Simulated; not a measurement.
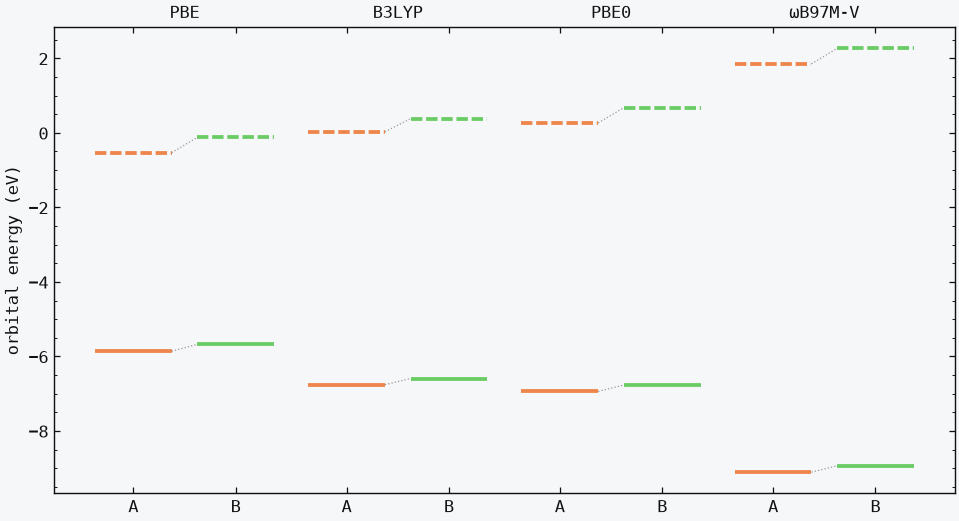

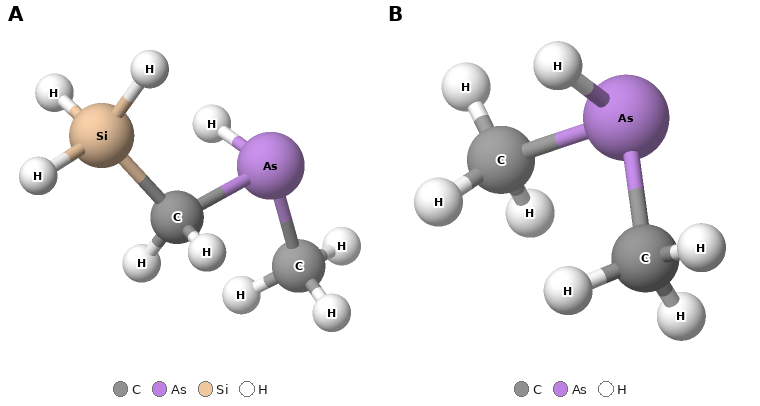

One change: A, C₂H₉AsSi (SMILES C[AsH]C[SiH3]), becomes B, C₂H₇As (SMILES C[AsH]C). SiH₃ on C is replaced by H. HOMO (solid) and LUMO (dashed) computed in def2-TZVPP at PBE0-D4/def2-TZVP geometries, both minima by their frequencies, gas phase. Empty levels above zero depend strongly on the basis.

Question: What does the change do to HOMO and LUMO?

Answer: PBE: the HOMO rises by 0.18 eV, the LUMO rises by 0.41 eV, and the separation goes from 5.33 to 5.55 eV. B3LYP: the HOMO rises by 0.17 eV, the LUMO rises by 0.35 eV, and the separation goes from 6.79 to 6.98 eV. PBE0: the HOMO rises by 0.17 eV, the LUMO rises by 0.41 eV, and the separation goes from 7.21 to 7.44 eV. ωB97M-V: the HOMO rises by 0.17 eV, the LUMO rises by 0.42 eV, and the separation goes from 10.96 to 11.20 eV.

Question: Do the functionals agree on the effect?

Answer: They agree on the direction for both levels; the HOMO shift lies between 0.17 and 0.18 eV and the LUMO shift between 0.35 and 0.42 eV, while the separations themselves differ by up to 5.6 eV between functionals.

Known limits of this run: one conformer of each flexible molecule.
